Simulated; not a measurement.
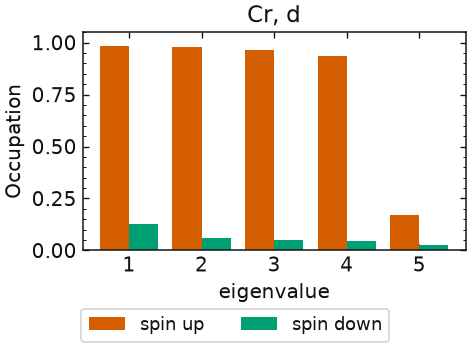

Eigenvalues of the local occupation matrix of the d shell (Löwdin-orthogonalised atomic projectors).

System: CaCrF$_{6}$ (slab), 8 atoms in the cell.

Level of theory: DFT with r2SCAN, PAW plane waves, U = 3.41 eV, J = 0.47 eV on Cr d, spin-polarised, 4×4×1 k mesh, Fermi-Dirac smearing of 0.1 eV.

Question: How many states of the shell are filled, counting eigenvalues over 0.6?

Answer: Counting eigenvalues over 0.6 as filled, Cr has 4 filled d states (d⁴), 4 up and 0 down, high spin; the eigenvalues sum to 4.3. The small eigenvalues come from mixing with neighbours' orbitals.

The atoms aren't at rest in this cell (largest force 4.0 eV/Å), so the relaxed material can differ.

The run behind this (8 atoms in its input) took 3.6 min (wall time) on one thread (processor not recorded). The program was a development build.
